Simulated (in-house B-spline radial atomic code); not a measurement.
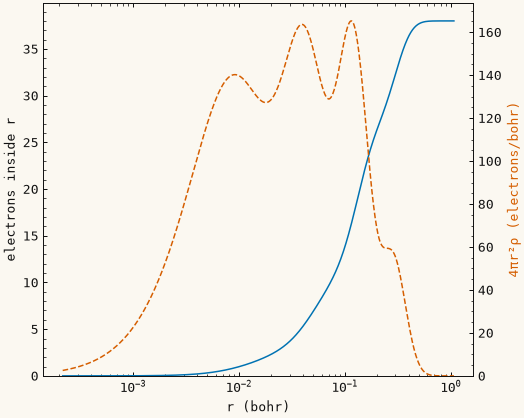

System: the neptunium ion Np⁵⁵⁺, configuration [He] 2s1 2p6 3s2 3p6 3d10 4s2 4p6 4d3 (open shells shared over both j by 2j + 1). Theory: Dirac-Hartree-Fock, average of configuration, Fermi nucleus, basis-set limit (computed with an in-house B-spline radial code).

```
Z = 93
electrons = 38.0
configuration = 1s2 2s1 2p6 3s2 3p6 3d10 4s2 4p6 4d3
hamiltonian = dirac
method = hf
spin_polarised = False
nucleus = fermi
rms_radius = 5.743554869145866
mass_number = 237
atomic_mass = 237.04817164
speed_of_light = 137.035999084
```

The plot shows the number of electrons inside radius r (solid) and the radial density 4πr²ρ (dashed).

Question: Read the plot.

Answer: The count levels off at 38 electrons. Half of them lie within 0.132 bohr, 90 % within 0.337 bohr and 99 % within 0.488 bohr. The radial density has minima at 0.018 and 0.070 bohr, where the count stands at 2.0 and 9.7; these part the shells that the density resolves.

Cost: the run behind this took 0.4 s on one thread (processor not recorded).
